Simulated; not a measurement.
# Band structure of MgI₂

Two layers of MgI₂, a = 4.127 Å in the plane. These bands were taken from a PBE calculation by the program (a plane-wave cutoff of 420 eV and 8 × 8 × 1 k-points). Zero is the top of the valence band.

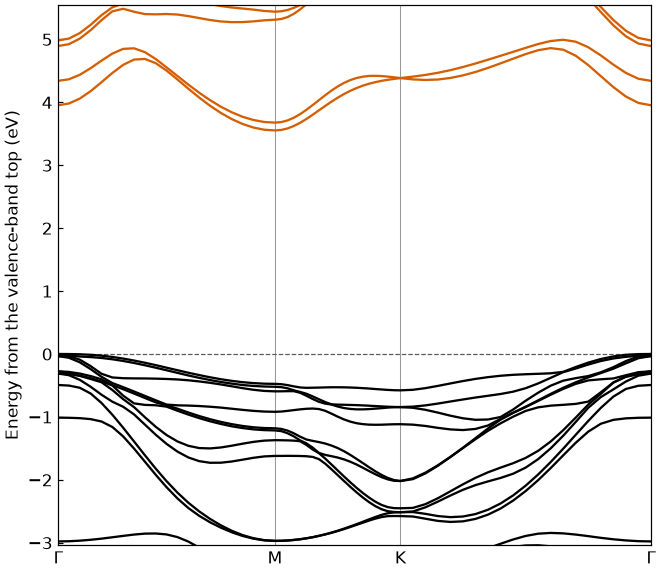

**Where on the path does the valence band peak?** At Γ.

**Where does the lowest empty state lie?** At M.

**Is the gap on this path direct, and how large is it?** Indirect, 3.55 eV; the smallest vertical gap is 3.95 eV.

PBE as a rule gives too small a gap, so the measured one is probably larger. Spin–orbit coupling is left out.

Measured cost: 8 s on 4 threads of Arm Neoverse V2, shared host (SCF and bands, PBE+D3(BJ), MgI2, 6 atoms, k-mesh 8×8×1, cutoff 420 eV).
